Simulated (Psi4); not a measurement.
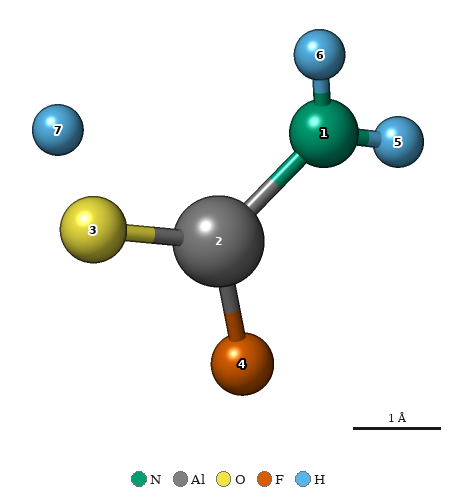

Fig. 1: The input geometry (ball-and-stick view, seen at a tilt; atoms are numbered from 1 in the order of the input). Sticks mark near contacts.

Single-point calculation of AlNH₃OF

AlNH₃OF, computed with wB97M-V/cc-pVDZ, RKS (Psi4 1.11).

A bond length was changed on purpose from its optimised value.

The input (alfh3no.inp):
```
memory 1600 mb

molecule {
  N     -1.77292404     1.18147000    -1.06022895
  Al    -0.94805859    -1.76045563     0.22969810
  O      1.88974313    -2.46759115     1.49052337
  F     -3.08779548    -4.01319814     0.21968255
  H     -3.48010262     1.56584029    -1.80534796
  H     -0.64022220     2.70364439    -1.16586464
  H      3.97825144    -0.75778018     1.66201413
  units bohr
  symmetry c1
}

set {
  puream true
  scf_type pk
  dft_radial_points 99
  dft_spherical_points 590
}

result = energy("wb97m-v/cc-pVDZ")
print_variables()
```

Run on 1 thread of AMD EPYC (Zen 3), 24 GiB of memory available, shared host.

Launched with:
```bash
psi4 -i alfh3no.inp -o alfh3no.out -n 1
```

Output:
```
Psi4 1.11 release

   => Loading Basis Set <=

    Name: CC-PVDZ
    Role: ORBITAL
    Keyword: BASIS

         ---------------------------------------------------------
                                   SCF
                              RKS Reference
                        1 Threads,   1525 MiB Core
         ---------------------------------------------------------

  ==> Geometry <==

    Molecular point group: c1
    Full point group: C1

    Geometry (in Bohr), charge = 0, multiplicity = 1:

       Center              X                  Y                   Z               Mass
    ------------   -----------------  -----------------  -----------------  -----------------
         N           -0.773112023968     2.993205767398    -1.288656688679    14.003074004430
         AL           0.051753426032     0.051280137398     0.001270361321    26.981538530000
         O            2.889555146032    -0.655855382602     1.262095631321    15.994914619570
         F           -2.087983463968    -2.201462372602    -0.008745188679    18.998403162730
         H           -2.480290603968     3.377576057398    -2.033775698679     1.007825032230
         H            0.359589816032     4.515380157398    -1.394292378679     1.007825032230
         H            4.978063456032     1.053955587398     1.433586391321     1.007825032230

  Running in c1 symmetry.

  Rotational constants: A =      0.21501  B =      0.20707  C =      0.10548 [cm^-1]
  Rotational constants: A =   6445.75961  B =   6207.91715  C =   3162.30165 [MHz]
  Nuclear repulsion =  158.561616308662025

  Charge       = 0
  Multiplicity = 1
  Electrons    = 40
  Nalpha       = 20
  Nbeta        = 20

  ==> Algorithm <==

  SCF Algorithm Type is PK.
  DIIS enabled.
  MOM disabled.
  Fractional occupation disabled.
  Guess Type is SAD.
  Energy threshold   = 1.00e-06
  Density threshold  = 1.00e-06
  Integral threshold = 1.00e-12

  ==> Primary Basis <==

  Basis Set: CC-PVDZ
    Blend: CC-PVDZ
    Number of shells: 35
    Number of basis functions: 75
    Number of Cartesian functions: 79
    Spherical Harmonics?: true
    Max angular momentum: 2

  ==> DFT Potential <==

   => LibXC <=

    Version 7.1.2

   => Composite Functional: WB97M-V <=

    wB97M-V Hyb-GGA Exchange-Correlation Functional

    Deriv               =              1
    GGA                 =           TRUE
    Meta                =           TRUE

    Exchange Hybrid     =           TRUE
    MP2 Hybrid          =          FALSE

   => Exchange-Correlation Functionals <=

    1.0000   wB97M-V exchange-correlation functional

   => Exact (HF) Exchange <=

    0.8500            HF,LR [omega = 0.3000]
    0.1500               HF

   => LibXC Density Thresholds  <==

    XC_HYB_MGGA_XC_WB97M_V:  1.00E-13

   => VV10 Non-Local Parameters <=

    VV10 B              =     6.0000E+00
    VV10 C              =     1.0000E-02

   => Molecular Quadrature <=

    Radial Scheme          =       TREUTLER
    Pruning Scheme         =           NONE
    Nuclear Scheme         =       TREUTLER

    Blocking Scheme        =         OCTREE
    BS radius alpha        =              1
    Pruning alpha          =              1
    Radial Points          =             99
    Spherical Points       =            590
    Total Points           =         391836
    Total Blocks           =           2848
    Max Points             =            256
    Max Functions          =             75
    Weights Tolerance      =       1.00E-15

  ==> Integral Setup <==

  Using in-core PK algorithm.
   Calculation information:
      Number of atoms:                   7
      Number of AO shells:              35
      Number of primitives:            131
      Number of atomic orbitals:        79
      Number of basis functions:        75

      Integral cutoff                 1.00e-12
      Number of threads:                 1

  Performing in-core PK
  Using 12188025 doubles for integral storage.
  We computed 186212 shell quartets total.
  Whereas there are 198765 unique shell quartets.

  Computing range-separated integrals for PK
  We computed 186212 wK shell quartets total.
  Whereas there are 198765 wK unique shell quartets.

  ==> DiskJK: Disk-Based J/K Matrices <==

    J tasked:                  Yes
    K tasked:                  Yes
    wK tasked:                 Yes
    Omega:               3.000E-01
    Memory [MiB]:              241
    Schwarz Cutoff:          1E-12

  Cached 50.0% of DFT collocation blocks in 0.804 [GiB].

  Minimum eigenvalue in the overlap matrix is 1.5941872488E-02.
  Reciprocal condition number of the overlap matrix is 3.5281370907E-03.
    Using symmetric orthogonalization.

  ==> Pre-Iterations <==

  SCF Guess: Superposition of Atomic Densities via on-the-fly atomic UHF (no occupation information).

   -------------------------
    Irrep   Nso     Nmo
   -------------------------
     A         75      75
   -------------------------
    Total      75      75
   -------------------------

  ==> Iterations <==

                        Total Energy        Delta E     RMS |[F,P]|

   @RKS iter SAD:  -472.71719365879960   -4.72717e+02   0.00000e+00
   @RKS iter   1:  -473.62972424367126   -9.12531e-01   1.30865e-02 ADIIS/DIIS
   @RKS iter   2:  -473.49854635892899    1.31178e-01   1.56814e-02 ADIIS/DIIS
   @RKS iter   3:  -474.03818579864810   -5.39639e-01   1.81170e-03 ADIIS/DIIS
   @RKS iter   4:  -474.04498626130487   -6.80046e-03   6.88846e-04 ADIIS/DIIS
   @RKS iter   5:  -474.04609688533748   -1.11062e-03   1.07216e-04 ADIIS/DIIS
   @RKS iter   6:  -474.04613391579051   -3.70305e-05   4.47990e-05 DIIS
   @RKS iter   7:  -474.04613950656130   -5.59077e-06   1.45117e-05 DIIS
   @RKS iter   8:  -474.04614067525944   -1.16870e-06   4.02792e-06 DIIS
   @RKS iter   9:  -474.04614095972596   -2.84467e-07   1.47138e-06 DIIS
   @RKS iter  10:  -474.04614100130760   -4.15816e-08   2.81018e-07 DIIS
  Energy and wave function converged.

  ==> Post-Iterations <==

   Electrons on quadrature grid:
      Ntotal   =   39.9999999334 ; deviation = -6.664e-08

    Orbital Energies [Eh]
    ---------------------

    Doubly Occupied:

       1A    -56.327704     2A    -24.867586     3A    -19.350384
       4A    -14.486925     5A     -4.304960     6A     -2.820149
       7A     -2.817705     8A     -2.816540     9A     -1.263698
      10A     -1.043405    11A     -0.947120    12A     -0.581743
      13A     -0.568222    14A     -0.521955    15A     -0.507696
      16A     -0.500224    17A     -0.480886    18A     -0.424339
      19A     -0.415645    20A     -0.358020

    Virtual:

      21A      0.004367    22A      0.084949    23A      0.103432
      24A      0.146329    25A      0.165777    26A      0.203489
      27A      0.217723    28A      0.298811    29A      0.337673
      30A      0.396407    31A      0.423922    32A      0.441282
      33A      0.463058    34A      0.537149    35A      0.546939
      36A      0.667314    37A      0.680215    38A      0.771969
      39A      0.847219    40A      0.912855    41A      1.004759
      42A      1.056717    43A      1.084775    44A      1.211525
      45A      1.259071    46A      1.331615    47A      1.366265
      48A      1.420143    49A      1.431683    50A      1.440407
      51A      1.469287    52A      1.534354    53A      1.592268
      54A      1.727199    55A      1.772500    56A      1.882892
      57A      2.041802    58A      2.108123    59A      2.169756
      60A      2.228298    61A      2.349144    62A      2.456789
      63A      2.514195    64A      2.760429    65A      2.791083
      66A      2.826173    67A      2.868578    68A      2.988039
      69A      3.025871    70A      3.149796    71A      3.729962
      72A      3.744314    73A      3.749431    74A      3.805672
      75A      3.829296

    Final Occupation by Irrep:
              A
    DOCC [    20 ]
    NA   [    20 ]
    NB   [    20 ]

  @RKS Final Energy:  -474.04614100130760

   => Energetics <=

    Nuclear Repulsion Energy =            158.5616163086620247
    One-Electron Energy =                -973.2493276111210889
    Two-Electron Energy =                 374.2957278210866434
    DFT Exchange-Correlation Energy =     -33.8201011320404277
    Empirical Dispersion Energy =           0.0000000000000000
    VV10 Nonlocal Energy =                  0.1659436121052612
    Total Energy =                       -474.0461410013076033

Computation Completed

Properties will be evaluated at   0.000000,   0.000000,   0.000000 [a0]

Properties computed using the SCF density matrix

 Multipole Moments:

 ------------------------------------------------------------------------------------
     Multipole            Electronic (a.u.)      Nuclear  (a.u.)        Total (a.u.)
 ------------------------------------------------------------------------------------

 L = 1.  Multiply by 2.5417464519 to convert [e a0] to [Debye]
 Dipole X            :         -1.8183022            2.4429630            0.6246608
 Dipole Y            :         -4.1454079            5.5059895            1.3605816
 Dipole Z            :          0.7449924           -0.9805055           -0.2355131
 Magnitude           :                                                    1.5155362

 ------------------------------------------------------------------------------------

	total time  =        105 seconds =       1.75 minutes

  Variable Map:
  ----------------------------------------------------------------------------
  "CURRENT ENERGY"              =>    -474.046141001308
  "CURRENT REFERENCE ENERGY"    =>    -474.046141001308
  "DD SOLVATION ENERGY"         =>       0.000000000000
  "DFT FUNCTIONAL TOTAL ENERGY" =>    -474.046141001308
  "DFT TOTAL ENERGY"            =>    -474.046141001308
  "DFT VV10 ENERGY"             =>       0.165943612105
  "DFT XC ENERGY"               =>     -33.820101132040
  "GRID ELECTRONS ALPHA"        =>      19.999999966680
  "GRID ELECTRONS BETA"         =>      19.999999966680
  "GRID ELECTRONS TOTAL"        =>      39.999999933359
  "NUCLEAR REPULSION ENERGY"    =>     158.561616308662
  "ONE-ELECTRON ENERGY"         =>    -973.249327611121
  "PCM POLARIZATION ENERGY"     =>       0.000000000000
  "PE ENERGY"                   =>       0.000000000000
  "SCF ITERATION ENERGY"        =>    -474.046141001308
  "SCF ITERATIONS"              =>      10.000000000000
  "SCF TOTAL ENERGY"            =>    -474.046141001308
  "TWO-ELECTRON ENERGY"         =>     374.295727821087
  "XC GRID RADIAL POINTS"       =>      99.000000000000
  "XC GRID SPHERICAL POINTS"    =>     590.000000000000
  "XC GRID TOTAL POINTS"        =>  391836.000000000000

  Array Variable Map:
  ----------------------------------------------------------------------------
  "CURRENT DIPOLE"              =>       0.624660827762 ... -0.235513096052 1 by 3
  "SCF DIPOLE"                  =>       0.624660827762 ... -0.235513096052 1 by 3
  "SCF TOTAL ENERGIES"          =>    -472.717193658800 ... -474.046141001308 1 by 11

    Psi4 run time: 0:01:45.51
```

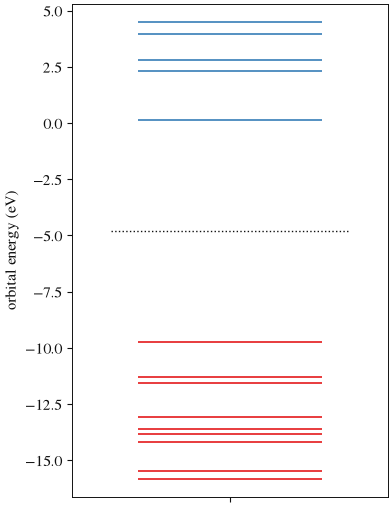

Fig. 2: Orbital energies near the frontier; the dotted line parts filled from empty levels, and levels within 0.02 eV of each other stand side by side. Highest filled −9.74 eV, lowest empty 0.12 eV, 9.86 eV apart.

Key numbers:

- outcome: converged
- total energy: −474.046141 hartree
- basis functions: 75
- HOMO: −9.74 eV
- LUMO: 0.12 eV
- dipole moment: 3.85 D
- wall time: 1.8 min
- peak memory: 1.2 GiB
